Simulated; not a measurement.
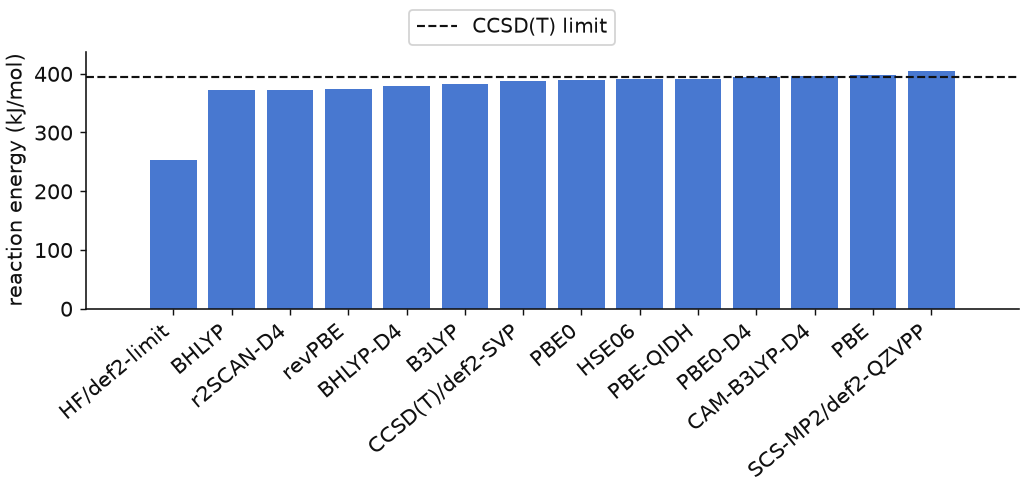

Electronic reaction energy of CH₇NSi (CN[SiH3]) → CH₂ ([CH2]) [triplet] + SiNH₅ (N[SiH3]) (SMILES in brackets) at several levels (functionals in def2-TZVPP unless a basis is named), isolated molecules at PBE0-D4 triple-zeta geometries, minima by their frequencies, no zero-point or thermal terms. The line is frozen-core CCSD(T) at the basis limit (MP2 extrapolated from triple and quadruple zeta, plus CCSD(T) less MP2 in a smaller set). PBE-QIDH holds a correlation term that converges slowly with the basis, so part of the distance to the limit is basis error. No dispersion term is added to BHLYP, revPBE, B3LYP, PBE0, HSE06, PBE-QIDH and PBE. The distance of CCSD(T)/def2-SVP and SCS-MP2/def2-QZVPP to the limit includes basis error. The limit lies 10.0 kJ/mol from CCSD(T)/def2-TZVPP, so the line itself is uncertain by a part of that.

What range do the values span, the line included?

From 252.9 kJ/mol (HF/def2-limit) to 405.2 kJ/mol (SCS-MP2/def2-QZVPP).

What do zero-point energy and temperature add?

Zero-point change −30.0 kJ/mol; at 298.15 K and 1 bar the CCSD(T) limit plus thermal terms gives an enthalpy of reaction of 371.3 and a free energy of 323.8 kJ/mol (harmonic PBE0-D4 modes, ideal gas).

Caveats: other spin states of the triplet species weren't compared here.
